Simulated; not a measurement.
The electronic bands computed for (7,0) SiC nanotube.

Level of theory: DFT PBE, plane waves, PAW; relaxation at a fixed period. Settings: stretch 1.04, cutoff 420 eV, 1×1×11 k-mesh, Fermi-Dirac occupations, smearing width 0.05 eV, PAW set soft 2. Values taken over the cell's volume include its vacuum. The program's warnings: stress SCF threshold loose.

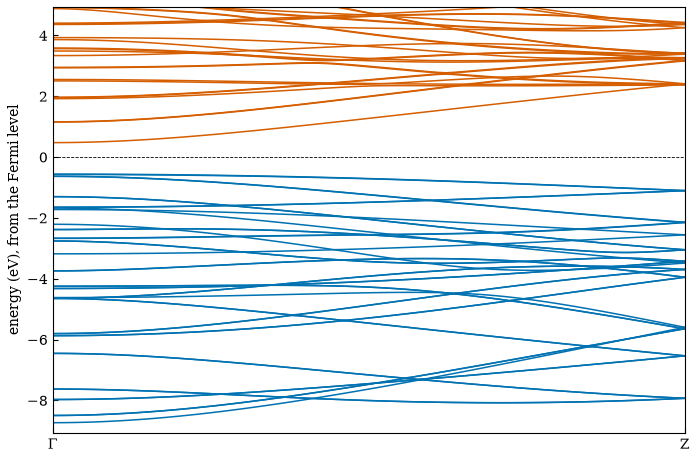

Electronic bands along the path; lines of filled and empty bands in two colours.

What are the main numbers here, and why do they look so?

The 112 valence electrons fill 56 bands exactly, which allows a gap. On this path the gap is direct, 1.04 eV, with the valence top at Γ and the conduction bottom at Γ.

The electronic bands at the labelled points (eV, zero at the Fermi level; v1 is the highest filled band, c1 the lowest empty one):

| point | v4 | v3 | v2 | v1 | c1 | c2 | c3 | c4 |
| --- | --- | --- | --- | --- | --- | --- | --- | --- |
| Γ | -0.63 | -0.63 | -0.57 | -0.56 | 0.48 | 1.15 | 1.16 | 1.92 |
| Z | -1.10 | -1.10 | -1.10 | -1.10 | 2.37 | 2.37 | 2.41 | 2.41 |

Measured cost: 4.8 min on 4 threads of Arm Neoverse V1, shared host (relaxation of atoms and bands, PBE, SiC, 28 atoms, k-mesh 1×1×11, cutoff 420 eV).

[Hosts, paths, dates, database ids (printed as entryN), source tags and the programs' standing remarks are cut or masked in the printed files.]
